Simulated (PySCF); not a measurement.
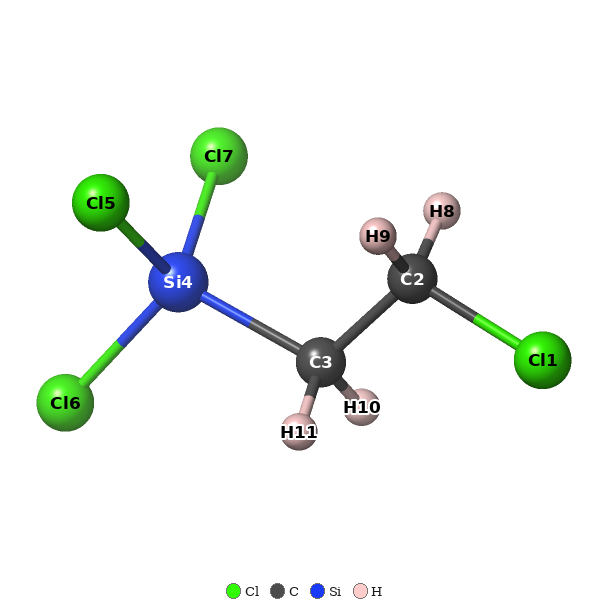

Computed geometry: GFN2-xTB optimisation. No frequency run is at hand to confirm it as a minimum. Properties computed with B3LYP/pcJ-1 indirect spin-spin coupling, non-relativistic, gas phase (PySCF 2.14.0). Isotopes: 13C, 1H, 29Si.

Give the spin–spin coupling constants of these pairs, with the number of bonds between them: C3/Si4, C2/Si4, Si4/H11, Si4/H10, Si4/H9, Si4/H8.

```
    pair  bonds apart  J (Hz)
 C3, Si4            1   −76.4
 C2, Si4            2    −4.2
Si4, H11            2     5.0
Si4, H10            2     5.0
 Si4, H9            3    −2.6
 Si4, H8            3    −2.6
```

The geometry is semi-empirical. Around Si such bond lengths and angles can be off by a tenth of an ångström or more and by several degrees, and values that hang on the shape move with them.

Run time: the B3LYP/pcJ-1 indirect spin-spin coupling run behind this (11 atoms in its input) took 2.4 min of wall time on one thread of Arm Neoverse V1, with a peak memory of 1 GiB. The host was shared, so the time is rough.
